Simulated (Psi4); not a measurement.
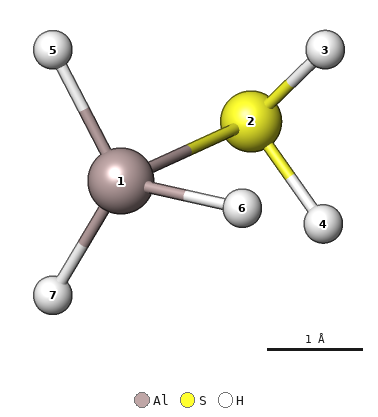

Fig. 1: The input geometry (ball-and-stick view, seen at a tilt; atoms are numbered from 1 in the order of the input). Sticks mark near contacts. Bond lengths as drawn: Al–H 1.56 to 1.58 Å, Al–S 2.47 Å and H–S 1.33 Å.

Run report: AlH5S, single-point calculation

System: AlH5S (Al(H2S)H3).
Method: CASSCF/DZVP, RHF (Psi4 1.11).

The geometry comes from this level: GFN2-xTB.

## Input file (job.py)
```python
import psi4

psi4.set_memory('1600 MB')
psi4.set_num_threads(1)
psi4.core.set_output_file('alh5s.out', False)

molecule = psi4.geometry("""
0 1
Al     0.129800    -0.221970    -1.011590
S      0.151830    -0.251940     1.458910
H      0.512600     1.030130     1.485280
H     -1.145480     0.049310     1.476400
H      1.682150    -0.187190    -1.188640
H     -0.666140     1.139260    -1.046260
H     -0.664760    -1.557600    -1.174090
units angstrom
symmetry c1
no_reorient
no_com
""")

psi4.set_options({
    'basis': 'DZVP',
    'reference': 'rhf',
    'scf_type': 'pk',
    'restricted_docc': [16],
    'mcscf_type': 'conv',
    'mcscf_algorithm': 'ts',
    'mcscf_maxiter': 40,
    'active': [3],
    'nat_orbs': True,
    'mcscf_r_convergence': 0.0001,
    'mcscf_e_convergence': 1e-06,
    'diis': False,
    'maxiter': 100,
})

e_tot = psi4.energy("casscf")
print(f'total energy {e_tot:.8f} hartree = {e_tot * 27.211386:.5f} eV')
```

Run as:
```bash
python job.py
```

## The program's output
```
=> Loading Basis Set <=

    Name: DZVP
    Role: ORBITAL
    Keyword: BASIS

         ---------------------------------------------------------
                                   SCF
                              RHF Reference
                        1 Threads,   1525 MiB Core
         ---------------------------------------------------------

  ==> Geometry <==

    Molecular point group: c1
    Full point group: C1

    Geometry (in Angstrom), charge = 0, multiplicity = 1:

       Center              X                  Y                   Z               Mass
    ------------   -----------------  -----------------  -----------------  -----------------
         AL           0.129800000000    -0.221970000000    -1.011590000000    26.981538530000
         S            0.151830000000    -0.251940000000     1.458910000000    31.972071174400
         H            0.512600000000     1.030130000000     1.485280000000     1.007825032230
         H           -1.145480000000     0.049310000000     1.476400000000     1.007825032230
         H            1.682150000000    -0.187190000000    -1.188640000000     1.007825032230
         H           -0.666140000000     1.139260000000    -1.046260000000     1.007825032230
         H           -0.664760000000    -1.557600000000    -1.174090000000     1.007825032230

  Running in c1 symmetry.

  Rotational constants: A =      1.15555  B =      0.15361  C =      0.14899 [cm^-1]
  Rotational constants: A =  34642.44618  B =   4605.11050  C =   4466.55403 [MHz]
  Nuclear repulsion =   85.549490768182579

  Charge       = 0
  Multiplicity = 1
  Electrons    = 34
  Nalpha       = 17
  Nbeta        = 17

  ==> Algorithm <==

  SCF Algorithm Type is PK.
  DIIS disabled.
  MOM disabled.
  Fractional occupation disabled.
  Guess Type is SAD.
  Energy threshold   = 1.00e-08
  Density threshold  = 1.00e-08
  Integral threshold = 1.00e-12

  ==> Primary Basis <==

  Basis Set: DZVP
    Blend: DZVP
    Number of shells: 26
    Number of basis functions: 46
    Number of Cartesian functions: 48
    Spherical Harmonics?: true
    Max angular momentum: 2

  ==> Integral Setup <==

  Using in-core PK algorithm.
   Calculation information:
      Number of atoms:                   7
      Number of AO shells:              26
      Number of primitives:             67
      Number of atomic orbitals:        48
      Number of basis functions:        46

      Integral cutoff                 1.00e-12
      Number of threads:                 1

  Performing in-core PK
  Using 1169642 doubles for integral storage.
  We computed 60320 shell quartets total.
  Whereas there are 61776 unique shell quartets.

  ==> DiskJK: Disk-Based J/K Matrices <==

    J tasked:                  Yes
    K tasked:                  Yes
    wK tasked:                  No
    Memory [MiB]:             1144
    Schwarz Cutoff:          1E-12

  Minimum eigenvalue in the overlap matrix is 2.0265458784E-02.
  Reciprocal condition number of the overlap matrix is 4.7018166354E-03.
    Using symmetric orthogonalization.

  ==> Pre-Iterations <==

  SCF Guess: Superposition of Atomic Densities via on-the-fly atomic UHF (no occupation information).

   -------------------------
    Irrep   Nso     Nmo
   -------------------------
     A         46      46
   -------------------------
    Total      46      46
   -------------------------

  ==> Iterations <==

                        Total Energy        Delta E     RMS |[F,P]|

   @RHF iter SAD:  -641.68695523241513   -6.41687e+02   0.00000e+00
   @RHF iter   1:  -642.16684031529235   -4.79885e-01   4.20105e-03 ADIIS
   @RHF iter   2:  -642.20576390435042   -3.89236e-02   1.13198e-03 ADIIS
   @RHF iter   3:  -642.20841258399105   -2.64868e-03   3.12891e-04 ADIIS
   @RHF iter   4:  -642.20859768519642   -1.85101e-04   2.04962e-04 ADIIS
   @RHF iter   5:  -642.20871579515222   -1.18110e-04   9.57268e-05
   @RHF iter   6:  -642.20874247072163   -2.66756e-05   3.45672e-05
   @RHF iter   7:  -642.20874628316187   -3.81244e-06   1.33710e-05
   @RHF iter   8:  -642.20874684962848   -5.66467e-07   5.10498e-06
   @RHF iter   9:  -642.20874693625001   -8.66215e-08   2.01139e-06
   @RHF iter  10:  -642.20874694981364   -1.35636e-08   7.91995e-07
   @RHF iter  11:  -642.20874695198268   -2.16903e-09   3.17415e-07
   @RHF iter  12:  -642.20874695233726   -3.54589e-10   1.27867e-07
   @RHF iter  13:  -642.20874695239547   -5.82077e-11   5.21538e-08
   @RHF iter  14:  -642.20874695240559   -1.01181e-11   2.14442e-08
   @RHF iter  15:  -642.20874695240718   -1.59162e-12   8.91340e-09
  Energy and wave function converged.

  ==> Post-Iterations <==

    Orbital Energies [Eh]
    ---------------------

    Doubly Occupied:

       1A    -92.026178     2A    -58.453696     3A     -9.020938
       4A     -6.713515     5A     -6.712392     6A     -6.710328
       7A     -4.862075     8A     -3.186300     9A     -3.183666
      10A     -3.183566    11A     -1.053978    12A     -0.651900
      13A     -0.587020    14A     -0.552855    15A     -0.440524
      16A     -0.410102    17A     -0.405833

    Virtual:

      18A      0.078105    19A      0.117132    20A      0.133724
      21A      0.141079    22A      0.152563    23A      0.253008
      24A      0.287536    25A      0.328273    26A      0.333112
      27A      0.355283    28A      0.404850    29A      0.410846
      30A      0.437339    31A      0.618159    32A      0.619457
      33A      0.734404    34A      0.741416    35A      0.743890
      36A      0.829183    37A      0.930669    38A      0.939209
      39A      1.003110    40A      1.005229    41A      1.071902
      42A      1.297650    43A      1.357713    44A      1.359483
      45A      1.364853    46A      1.480410

    Final Occupation by Irrep:
              A
    DOCC [    17 ]
    NA   [    17 ]
    NB   [    17 ]

  @RHF Final Energy:  -642.20874695240718

   => Energetics <=

    Nuclear Repulsion Energy =             85.5494907681825794
    One-Electron Energy =               -1059.2067455432661518
    Two-Electron Energy =                 331.4485078226765040
    Total Energy =                       -642.2087469524071821

Computation Completed

Properties will be evaluated at   0.000000,   0.000000,   0.000000 [a0]

Properties computed using the SCF density matrix

 Multipole Moments:

 ------------------------------------------------------------------------------------
     Multipole            Electronic (a.u.)      Nuclear  (a.u.)        Total (a.u.)
 ------------------------------------------------------------------------------------

 L = 1.  Multiply by 2.5417464519 to convert [e a0] to [Debye]
 Dipole X            :         -7.4855029            7.2471942           -0.2383087
 Dipole Y            :         12.5853230          -12.1750141            0.4103089
 Dipole Z            :        -17.2246934           18.4145874            1.1898940
 Magnitude           :                                                    1.2810121

 ------------------------------------------------------------------------------------

	total time  =          1 seconds =       0.02 minutes
 MINTS: Wrapper to libmints.

   Calculation information:
      Number of threads:                 1
      Number of atoms:                   7
      Number of AO shells:              26
      Number of SO shells:              26
      Number of primitives:             67
      Number of atomic orbitals:        48
      Number of basis functions:        46

      Number of irreps:                  1
      Integral cutoff                 1.00e-12
      Number of functions per irrep: [  46 ]

 OEINTS: Overlap, kinetic, potential, dipole, and quadrupole integrals
         stored in file 35.

      Computing two-electron integrals...done
      Computed 544791 non-zero two-electron integrals.
        Stored in file 33.

 MINTS: Wrapper to libmints.

   Calculation information:
      Number of threads:                 1
      Number of atoms:                   7
      Number of AO shells:              26
      Number of SO shells:              26
      Number of primitives:             67
      Number of atomic orbitals:        48
      Number of basis functions:        46

      Number of irreps:                  1
      Integral cutoff                 1.00e-12
      Number of functions per irrep: [  46 ]

 OEINTS: Overlap, kinetic, potential, dipole, and quadrupole integrals
         stored in file 35.

      Computing two-electron integrals...done
      Computed 544791 non-zero two-electron integrals.
        Stored in file 33.

         ---------------------------------------------------------
                Multi-Configurational Self-Consistent Field
                            (a 'D E T C I' module)

         ---------------------------------------------------------

   ==> Parameters <==

    EX LEVEL       =        2      H0 BLOCKSIZE  =     1000
    VAL EX LEVEL   =        0      H0 GUESS SIZE =     1000
    H0COUPLINGSIZE =        0      H0 COUPLING   =       NO
    MAXITER        =       12      NUM PRINT     =       20
    NUM ROOTS      =        1      ICORE         =        1
    PRINT LVL      =        1      FCI           =      YES
    R CONV         = 1.00e-07      MIXED         =      YES
    E CONV         = 1.00e-06      MIXED4        =      YES
    R4S            =       NO      REPL OTF      =       NO
    DIAG METHOD    =      SEM      FOLLOW ROOT   =        0
    PRECONDITIONER = DAVIDSON      UPDATE        = DAVIDSON
    S              =   0.0000      Ms0           =      YES
    GUESS VECTOR   =  H0BLOCK      OPENTYPE      =     NONE
    COLLAPSE SIZE  =        1      HD AVG        = EVANGELISTI
    MAX NUM VECS   =       13      REF SYM       =     AUTO
    IOPEN        =       NO

    EX ALLOW       =  1  1
    STATE AVERAGE  =  0(1.00)

   ==> CI Orbital and Space information <==

   ------------------------------------
               Space    Total     A
   ------------------------------------
                 Nso       46    46
                 Nmo       46    46
               Ndocc       17    17
               Nsocc        0     0
   ------------------------------------
               MCSCF Spaces
   ------------------------------------
         Frozen DOCC        0     0
     Restricted DOCC       16    16
              Active        3     3
     Restricted UOCC       27    27
         Frozen UOCC        0     0
   ------------------------------------

   ==> Setting up CI strings <==

    There are 3 alpha and 3 beta strings
    The CI space requires 9 (9.00E+00) determinants and 1 blocks

   ==> Setting up MCSCF integrals <==

  Using in-core PK algorithm.
   Calculation information:
      Number of atoms:                   7
      Number of AO shells:              26
      Number of primitives:             67
      Number of atomic orbitals:        48
      Number of basis functions:        46

      Integral cutoff                 1.00e-12
      Number of threads:                 1

  Performing in-core PK
  Using 1169642 doubles for integral storage.
  We computed 60320 shell quartets total.
  Whereas there are 61776 unique shell quartets.

  ==> DiskJK: Disk-Based J/K Matrices <==

    J tasked:                  Yes
    K tasked:                  Yes
    wK tasked:                  No
    Memory [MiB]:             1220
    Schwarz Cutoff:          1E-12

   ==> Starting MCSCF iterations <==

        Iter         Total Energy       Delta E   Orb RMS    CI RMS  NCI NORB
   @MCSCF  1:   -642.208785205862   -3.8253e-05  1.45e-05  1.67e-14    1    1  Initial CI
      Warning! Maxstep = 1.06, scaling to 0.50
   @MCSCF  2:   -642.209857056687   -1.0719e-03  3.17e-04  9.39e-15    5    1  TS
   @MCSCF  3:   -642.218102351203   -8.2453e-03  1.83e-03  1.16e-14    5    1  TS
   @MCSCF  4:   -642.222100292546   -3.9979e-03  1.01e-03  1.28e-14    5    1  TS, DIIS
   @MCSCF  5:   -642.222920242393   -8.1995e-04  3.94e-04  7.28e-15    5    1  TS, DIIS
   @MCSCF  6:   -642.223139789984   -2.1955e-04  1.99e-04  9.74e-15    5    1  TS, DIIS
   @MCSCF  7:   -642.223251146808   -1.1136e-04  1.21e-04  4.62e-08    4    1  TS, DIIS
   @MCSCF  8:   -642.223340476805   -8.9330e-05  9.57e-05  5.18e-15    5    1  TS, DIIS
   @MCSCF  9:   -642.223288348777    5.2128e-05  9.04e-05  3.30e-15    5    1  TS, DIIS
   @MCSCF 10:   -642.223182994096    1.0535e-04  6.50e-05  9.90e-16    5    1  TS, DIIS
   @MCSCF 11:   -642.223159434435    2.3560e-05  3.89e-05  7.31e-16    5    1  TS, DIIS
   @MCSCF 12:   -642.223156998851    2.4356e-06  1.74e-05  2.67e-15    5    1  TS, DIIS
   @MCSCF 13:   -642.223157698258   -6.9941e-07  1.23e-05  6.07e-16    5    1  TS, DIIS

          @MCSCF has converged!

   @MCSCF Final Energy: -642.223157698257864

   Computing CI Natural Orbitals

   ==> Starting CI iterations <==

    H0 Block Eigenvalue = -642.22315770

    Simultaneous Expansion Method (Block Davidson Method)
    Using 1 initial trial vectors

     Iter   Root       Total Energy       Delta E      C RMS

   @CI  0:     0   -642.223157698258   -1.4453E+00   1.5708E-13
    Warning: Norm of correction (root 0) is < 1.0E-13
   @CI  1:     0   -642.223157698258   0.0000E+00   3.5201E-14 c

   ==> Energetics <==

    SCF energy =         -642.208746952407182
    Total MCSCF energy = -642.223157698257864

   ==> MCSCF root 0 information <==

    MCSCF Root 0 energy =  -642.223157698257637

   Active Space Natural occupation numbers:

         A   1.980099         A   0.017638         A   0.002263

   The 9 most important determinants:

    *   1   -0.995012  (    0,    0)  17AX
    *   2    0.093909  (    1,    1)  18AX
    *   3    0.033635  (    2,    2)  19AX

Properties will be evaluated at   0.000000,   0.000000,   0.000000 [a0]

Properties computed using the CASSCF density matrix

 Multipole Moments:

 ------------------------------------------------------------------------------------
     Multipole            Electronic (a.u.)      Nuclear  (a.u.)        Total (a.u.)
 ------------------------------------------------------------------------------------

 L = 1.  Multiply by 2.5417464519 to convert [e a0] to [Debye]
 Dipole X            :         -7.5163348            7.2471942           -0.2691407
 Dipole Y            :         12.6382182          -12.1750141            0.4632041
 Dipole Z            :        -17.2246004           18.4145874            1.1899870
 Magnitude           :                                                    1.3050149

 ------------------------------------------------------------------------------------
```

## Standard output
```
total energy -642.22315770 hartree = -17475.78224 eV
```

## Key numbers

| quantity | value |
| --- | --- |
| outcome | converged |
| total energy | −642.223158 hartree |
| SCF energy | −642.208747 hartree |
| CASSCF energy | −642.223158 hartree |
| correlation energy | −0.014411 hartree |
| basis functions | 46 |
| hardware | 1 thread of AMD EPYC (Zen 3), 24 GiB of memory available, shared host |
| wall time | 4.5 s |
| peak memory | 0.22 GiB |

Settings chosen away from the usual ones: diis set to false. The record of the run, not the program, notes: active space taken by orbital order; may be a local solution.
